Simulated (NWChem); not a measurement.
## AlPNH4OF: single-point calculation

- system: AlPNH4OF
- method: HF/3-21G, RHF (NWChem 7.3.0)

A bond length was changed on purpose from its optimised value.

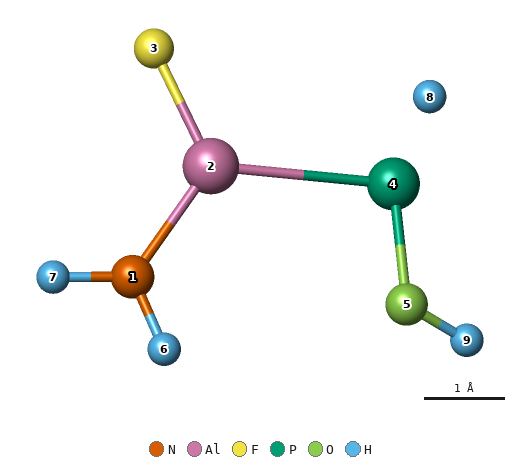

Figure 1. The structure (ball-and-stick view, seen on its broad side; atoms are numbered from 1 in the order of the input). Sticks mark near contacts. Bond lengths as drawn: Al–F 1.65 Å, Al–N 1.75 Å, Al–P 2.33 Å, H–N 1.01 Å, H–O 0.96 Å and O–P 1.68 Å.

### Summary

```json
{"quantity": "outcome", "value": "converged"}
{"quantity": "total energy", "value": "−809.497487 hartree"}
{"quantity": "basis functions", "value": "61"}
{"quantity": "HOMO", "value": "−9.58 eV"}
{"quantity": "LUMO", "value": "2.41 eV"}
{"quantity": "dipole moment", "value": "2.59 D"}
{"quantity": "hardware", "value": "1 thread of Intel Xeon (Granite Rapids), 32 GiB of memory available, shared host"}
{"quantity": "wall time", "value": "3.3 s"}
{"quantity": "peak memory", "value": "0.096 GiB"}
```

### Input
```python
from ase.io import read
from ase.calculators.nwchem import NWChem

atoms = read('sp.xyz')

calc = NWChem(
    label='sp',
    theory='scf',
    memory='2200 mb',
    basis='3-21G',
    basispar='spherical bse',
    scf={'nopen': '0', 'rhf': None, 'thresh': '1e-08', 'maxiter': '80'},
    task='energy',
)
atoms.calc = calc

print("Total energy (eV):", round(atoms.get_potential_energy(), 6))
print("dipole (e A):", atoms.get_dipole_moment().round(4))
```

### File sp.xyz
```
9
AlFH4NOP hf
N      1.585351     1.038830    -0.602416
Al     0.978551    -0.538670    -0.131416
F      2.001451    -1.643170     0.549384
P     -1.226549    -1.161870    -0.575016
O     -1.793749     0.385330    -0.888116
H      0.990051     1.756930    -0.982516
H      2.527851     1.373130    -0.489016
H     -1.643200    -1.310200     1.230300
H     -2.561949     0.327230    -1.461216
```

### File sp.nwi
```
title "sp"

permanent_dir sp

scratch_dir sp

start sp

geometry units angstrom nocenter noautosym noautoz
  N  1.5853510000000000e+00 1.0388299999999999e+00 -6.0241599999999995e-01
  Al 9.7855099999999995e-01 -5.3866999999999998e-01 -1.3141600000000001e-01
  F  2.0014509999999999e+00 -1.6431700000000000e+00 5.4938399999999998e-01
  P  -1.2265489999999999e+00 -1.1618700000000000e+00 -5.7501599999999997e-01
  O  -1.7937490000000000e+00 3.8533000000000001e-01 -8.8811600000000002e-01
  H  9.9005100000000001e-01 1.7569300000000001e+00 -9.8251599999999994e-01
  H  2.5278510000000001e+00 1.3731300000000000e+00 -4.8901600000000001e-01
  H  -1.6432000000000000e+00 -1.3102000000000000e+00 1.2302999999999999e+00
  H  -2.5619489999999998e+00 3.2723000000000002e-01 -1.4612160000000001e+00
end

memory 2200 mb

basis spherical bse noprint
   * library 3-21G
end

scf
  nopen 0
  rhf
  thresh 1e-08
  maxiter 80
end

task scf energy
```

Run as:
```bash
export ASE_NWCHEM_COMMAND="nwchem PREFIX.nwi > PREFIX.nwo"
python run.py
```

### Output
```
Total energy (eV): -22027.548599
dipole (e A): [-0.0783  0.3882 -0.3673]
```

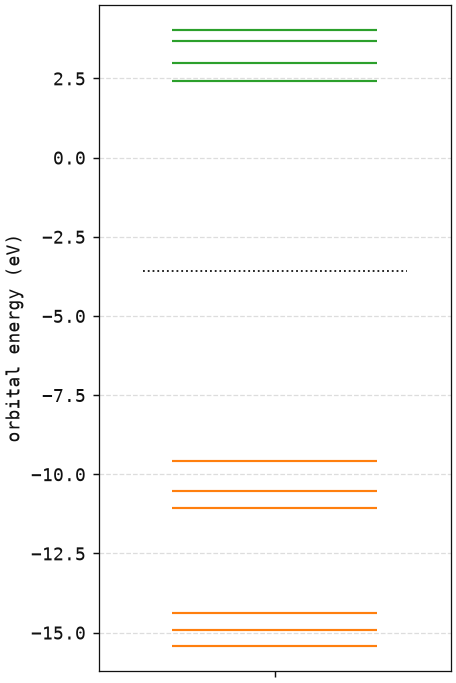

Figure 2. Orbital energies near the frontier; the dotted line parts filled from empty levels, and levels within 0.02 eV of each other stand side by side. Highest filled −9.58 eV, lowest empty 2.41 eV, 11.99 eV apart.
